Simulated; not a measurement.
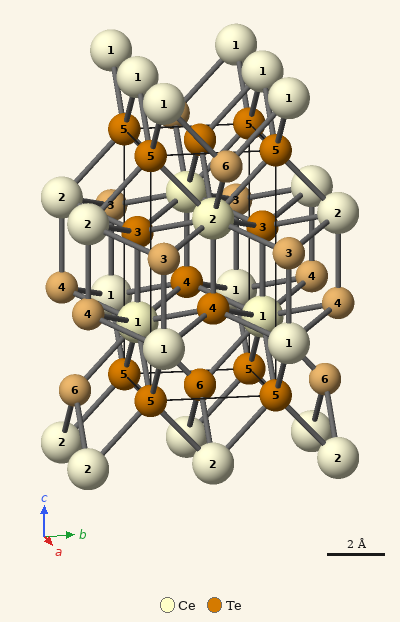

Figure 1. The input geometry (ball-and-stick view of the cell of the calculation, seen slightly off an axis; neighbours outside the cell are drawn fainter; atoms are numbered from 1 in the order of the input). An atom can appear more than once, as a periodic image.

# CeTe₂: single-point calculation

CeTe₂ (P4/nmm, 6 atoms in the cell), computed with DFT, PBE, plane waves, PAW, no spin polarisation.

The structure was built on a prototype by a generator; it need not be a known phase. The run did not end well. Figures and captions count atoms from 1; the log counts them from 0 in places.

### Input
```yaml
crystal:
  lattice:
    - [4.561479812886, 6.57625940506e-34, 0.0]
    - [6.57625940506e-34, 4.561479812886, 0.0]
    - [0.0, 0.0, 8.954886416674]
  atoms:
    - { symbol: Ce, position: [0.5, -4.50844208596e-37, 0.2672728393916] }
    - { symbol: Ce, position: [3.871956144413e-36, 0.5, 0.7327271606084] }
    - { symbol: Te, position: [0.5, 8.221276744986e-37, 0.6342459972362] }
    - { symbol: Te, position: [-8.380398230373e-36, 0.5, 0.3657540027638] }
    - { symbol: Te, position: [1.00776940745e-36, 3.447632183381e-37, -4.235978201125e-35] }
    - { symbol: Te, position: [0.5, 0.5, 1.193775674863e-34] }
basis:
  ecutwfc: 420
  ecutrho_ratio: 4
kpoints:
  mp_grid: { grid: [6, 6, 4] }
hamiltonian:
  xc: pbe
scf:
  occupations: { method: gaussian, width: 0.05 }
  max_iter: 5
output:
  forces: true
  stress: true
```

Machine: 8 threads of Arm Neoverse V1, 24 GiB of memory available, shared host.

Command:
```bash
dft run input.yaml --threads 8 --pin off --max-ram 12288MiB --backend cpu --events-out ev --progress --plain --runs-dir out
```

### What the program printed
```
band count auto-derived: 63 (N_el = 88.0; filled up to band 44; 50 by the electrons, moments and atoms)
Engine: dft, aarch64-unknown-linux-gnu
Pseudopotentials: kind: paw
Pseudopotential: Ce, paw, valence charge 12, recommended cutoff 420 eV (normal), Ce.paw
Pseudopotential: Te, paw, valence charge 16, recommended cutoff 420 eV (normal), Te.paw
Functional definition: PBE
  parameter kappa = 0.804
  parameter beta = 0.06672455060314922
  exchange = pbe_x(kappa = kappa, mu = beta*pi^2/3)
  correlation = pbe_c(beta = beta)
Crystal: 6 atoms, lattice volume = 186.325 Å³
Basis set: ecut = 420 eV, 3669 PW (Γ), exchange–correlation on 64×64×120 points (8 copies of the dense FFT grid, shifted against one another)
Bands: 63, of which v1, the nominal top of the filled ones, is band 44 counted from 1 (43 counted from 0)
Symmetry: 16 space group operations
Space group: P4/nmm (ITA 129), of the structure as read, at distance tolerance 5.7e-5 Å
k-points: 30 of 144
Non-local potential: Ce, projectors of the file, l = 0: 3, l = 1: 2, l = 2: 2, l = 3: 3
Non-local potential: Te, projectors of the file, l = 0: 2, l = 1: 2, l = 2: 2, l = 3: 2
PAW form: soft (Blöchl's): semilocal exchange-correlation on the pseudo side does not see the compensation charge
PAW one-centre angular grid: Ce, 590 points (default); XC on 64 Gauss nodes
PAW one-centre angular grid: Te, 590 points (default); XC on 64 Gauss nodes
Initial density: superposition of atomic densities (neutral atoms: chi_scale 0, normalization atom), corrected by the library's trained network
Initial wavefunctions: pseudopotential atomic-orbital guess
Functional: x = pbe(κ = 0.804, μ = 0.2195149727645171), c = pbe(β = 0.06672455060314922)
SCF iter   1: F=—  HF=-41078.151988 eV  |F-HF|=—  |Δ(HF+E_count)|=         —  Δρ=6.69e-3  dr2=6.39e-2  ethr=1.77e-3  ⟨swp⟩=6.0  Hψ=7335  notcnv=0  defer=2
preconditioner: auto → Kerker (q_TF=auto, 2.408 Å⁻¹)  [metal: Δε(μ)=0.019 eV  Ē_g=5.597 eV  σ=0.050 eV  W_gap=0.21  n_scr=46 (ndim 8)  ℏωp=15.4 eV  f_vac=0.001  D(μ)=20.51/eV (n_scr^D=296)]
SCF iter   2: F=—  HF=-41078.162281 eV  |F-HF|=—  |Δ(HF+E_count)|=   1.03e-2  Δρ=4.11e-3  dr2=2.42e-2  ethr=7.27e-5  ⟨swp⟩=2.0  Hψ=2465  notcnv=0  defer=60
SCF iter   3: F=—  HF=-41078.175197 eV  |F-HF|=—  |Δ(HF+E_count)|=   1.29e-2  Δρ=4.30e-3  dr2=1.65e-2  ethr=2.75e-5  ⟨swp⟩=1.9  Hψ=5090  notcnv=0
SCF iter   4: F=—  HF=-41078.169146 eV  |F-HF|=—  |Δ(HF+E_count)|=   6.05e-3  Δρ=6.23e-4  dr2=1.06e-3  ethr=1.87e-5  ⟨swp⟩=2.0  Hψ=4165  notcnv=0
SCF iter   5: F=—  HF=-41078.169163 eV  |F-HF|=—  |Δ(HF+E_count)|=   1.75e-5  Δρ=3.06e-4  dr2=5.15e-4  ethr=1.20e-6  ⟨swp⟩=1.6  Hψ=3960  notcnv=0
```

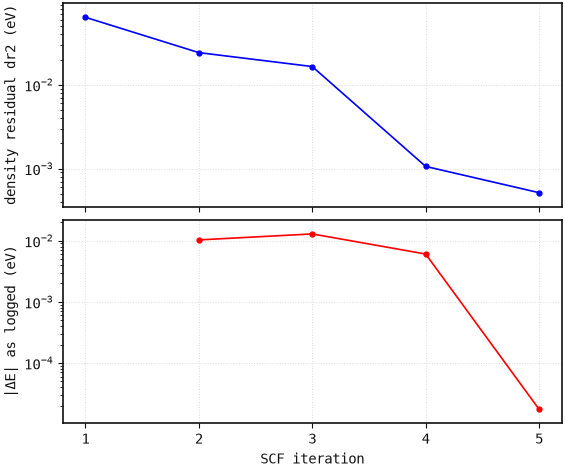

Figure 2. Convergence of the self-consistent field: density residual dr2 and size of the energy change against the SCF iteration. The residual is still falling at the last step (down to 5 × 10⁻⁴), so the run was stopped before it got there.

```
Error: did not converge after 5 iterations: dr2 = 5.15e-4 (threshold 1.86e-7), under the density mixer `msr1`, which `scf.mixing.algorithm: auto` chose by the deck's other keys (type `scf.mixing.algorithm: msr1` to keep it); raise `scf.max_iter`, which need not help a stalled SCF, or adjust the mixing (`scf.mixing`) or, under a smearing, its width (`scf.occupations.width`, in either direction: another width is another result); this SCF holds its density and magnetisation to the symmetry operations that it keeps, and cannot end on a state that breaks one of them: if the state sought breaks one, re-run with `crystal.symmetry.detect: false`, without `crystal.symmetry.time_reversal: true`, on a non-collinear deck whose state breaks time reversal, with `crystal.symmetry.time_reversal: false` beside it (there exact exchange or a DFT+U term alone can polarise the run; a magnetic state wants starting moments), where the deck allows it (that run may end on another state, and need not converge either); this run sums exchange and correlation on more points than the dense box has (`basis.xc_grid`), where a deck that converges on the dense box may not converge: try another level (where the key is left out runs that use forces, runs that use the stress, dielectric runs by a finite field, finite-displacement phonons, runs of phonons.displacement_patterns under a GGA or a meta-GGA, phonons by method: dfpt, dielectric runs by the response, runs on support functions, runs on PAW files under a meta-GGA or a hybrid on one, runs at kind: all_electron or under a hybrid on a GGA, runs under a text's formulas of a gradient, and runs on PAW files that evaluate rPW86 or Becke's exchange or LYP's correlation can take a finer level, which can go by the root key accuracy; a number is taken as typed), or, where it is served, `1`, the dense box, on which forces and the stress change with where the atoms sit on the grid; a lower level also moves a field's Born charges, by the response (dielectric, § Limitations, in the input reference) or by a finite field; under a meta-GGA, try another mixer (`scf.mixing.algorithm: anderson` or `broyden`); mind that the stability of the state on which such a run converges can go unchecked at the default of `scf.lower_state_search`; see `basis.xc_grid`, Limitations — the other mixer that `auto` picks from is left to try (`scf.mixing.algorithm: broyden`); it can need more iterations, either can converge an SCF that the other leaves open, and the two can end on different states; the input reference at `scf.mixing.algorithm` says more, and from which start to try it
```

### Outcome

| quantity | value |
| --- | --- |
| outcome | not converged |
| space group (tolerance 0.01 Å) | P4/nmm (129) |
| wall time | 2.2 s (CPU time 16 s) |
| peak memory | 0.91 GiB |

### What went wrong

The input was spoiled on purpose: too few SCF iterations. The cap is below what the field needs. The run did not converge: “did not converge after 5 iterations: dr2 = 5.15e-4 (threshold 1.86e-7), under the density mixer `msr1`, which `scf.mixing.algorithm: auto` chose by the deck's other keys (type `scf.mixing.algorithm: msr1` to keep it) …” Its last values are not results.
